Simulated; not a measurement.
**CH₅BrFNOSi (SMILES N[Si](O)(Br)CF): density, localisation and related maps**

Input file:

```
crystal:
  periodic: [false, false, false]
  atoms:
    - { symbol: "N", position_ang: [-1.4348, -1.0157, -0.1879] }
    - { symbol: Si, position_ang: [-0.259, 0.1111, 0.2409] }
    - { symbol: O, position_ang: [0.3418, -0.6309, 1.564] }
    - { symbol: Br, position_ang: [-1.1957, 1.9553, 0.9284] }
    - { symbol: C, position_ang: [0.9621, 0.4868, -1.1089] }
    - { symbol: F, position_ang: [2.0291, 1.1694, -0.5569] }
    - { symbol: H, position_ang: [-1.07469, -1.62632, -0.84371] }
    - { symbol: H, position_ang: [-2.16376, -0.45998, -0.64092] }
    - { symbol: H, position_ang: [1.0527, -0.0998, 2.0926] }
    - { symbol: H, position_ang: [1.3476, -0.4143, -1.537] }
    - { symbol: H, position_ang: [0.5273, 1.1292, -1.8538] }
basis:
  gaussian: { orbitals: def2-SVP }
hamiltonian:
  xc: { name: BHLYP }
relax:
  f_tol: 0.015
  max_steps: 40
output:
  orbitals: {}
```

Launched as:

```sh
dft run input.yaml --threads 2 --pin off --max-ram 3072MiB --backend cpu --events-out ev --progress --plain --runs-dir out
```

The fields are those of the relaxed geometry.

Theory: RKS BHLYP/def2-SVP.

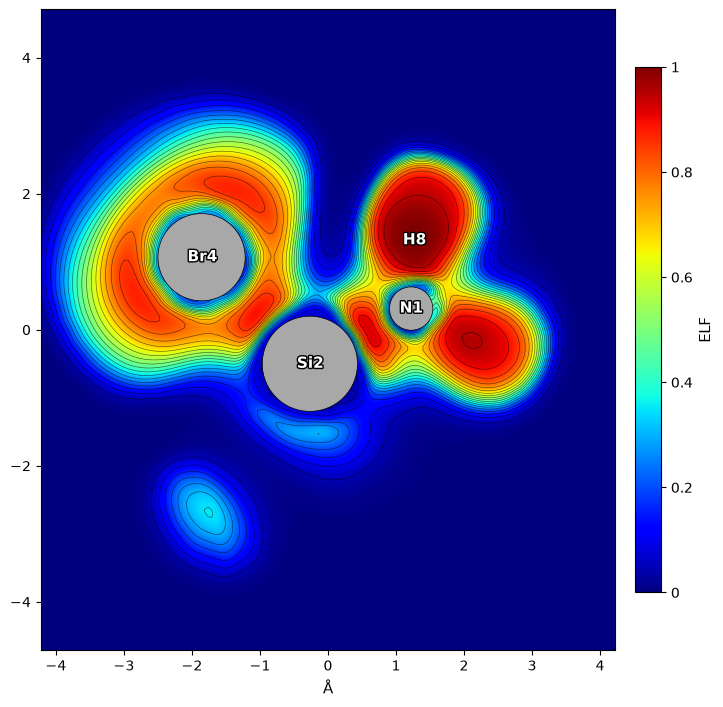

Figure 1. Electron localisation function on the plane of atoms N1, Si2 and Br4. Grey discs cover the atomic cores.

Q: What does the map show?

A:
- The section cuts through N, Si, Br and H sites.
- Si–N (1.70 Å): the ELF peaks at about 0.90 between the atoms (a shared but strongly polarised pair).
- Si–Br (2.23 Å): the ELF peaks at about 0.90 between the atoms: a polar covalent bond.
- N–H (1.01 Å): the ELF climbs to about 1 towards the hydrogen, as it does in any bond to H (an ordinary covalent bond to hydrogen).
- The ELF also peaks beside Br4, away from the bonds: lone-pair regions.

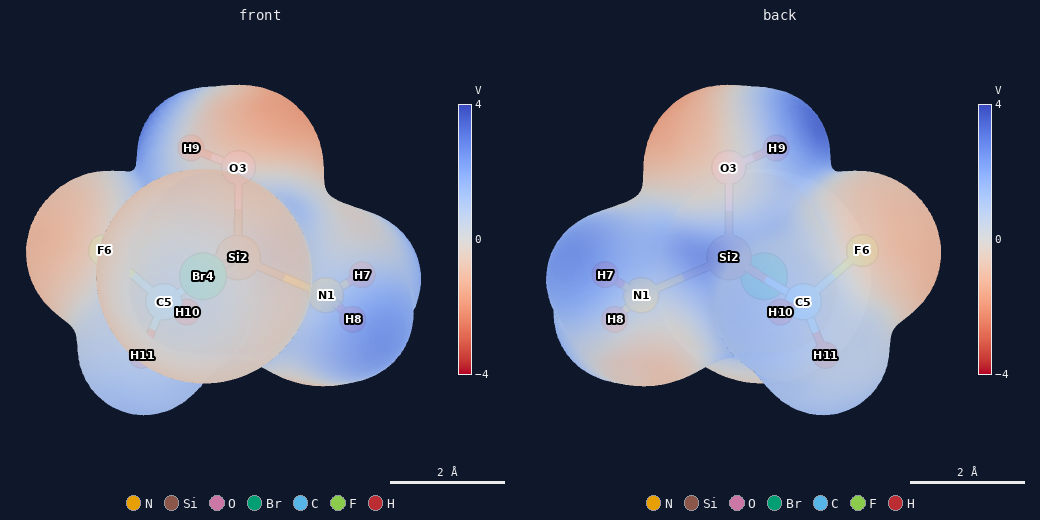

Figure 2. The electrostatic potential painted on the density surface at 0.004 e/bohr³, seen from the front and from behind; red is negative and blue positive.

Q: Where is the surface potential most negative and most positive?

A: The most negative region (about −1.6 V, or −37 kcal/mol for a unit charge) lies over O3, the most positive (about +3.1 V, or +71 kcal/mol for a unit charge) over H9. Br4 shows a σ-hole: about +0.3 V, or +7 kcal/mol for a unit charge at the tip opposite its bond, against about −0.5 V, or −12 kcal/mol for a unit charge on its flanks. O3 is a likely acceptor of a hydrogen bond.

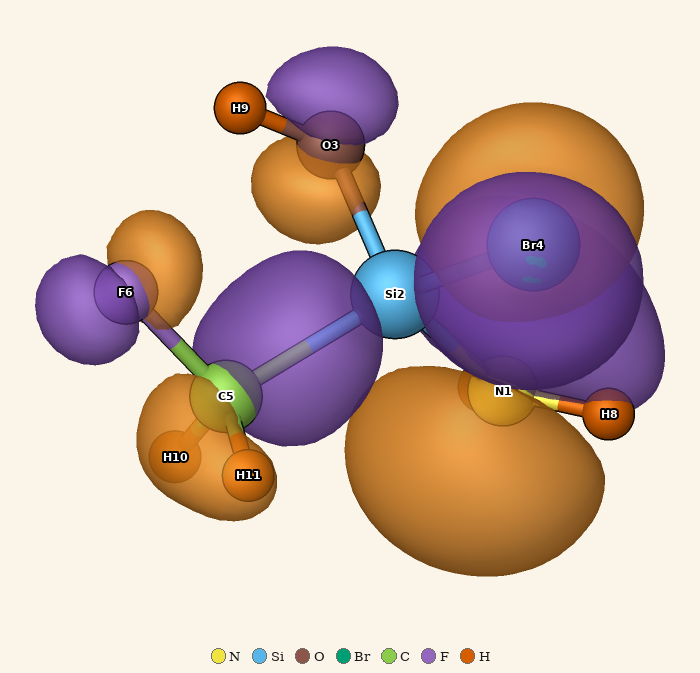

Figure 3. The HOMO at ±0.08 Å⁻³ᐟ² (orange and purple are the two phases), seen at a tilt.

Q: Where does this orbital lie, and at what energy?

A: Its weight (Hirshfeld) is mainly on N1 (about 50 %), Br4 (about 15 %), Si2 (about 10 %) and C5 (about 5 %). Its energy is −9.18 eV.

Run time: the BHLYP/def2-SVP relaxation behind this (11 atoms in its input) took 66 s of wall time on 2 threads of AMD EPYC 7B13 (Zen 3), with a peak memory of 0.38 GiB. The host was shared with other jobs. The program was a development build.
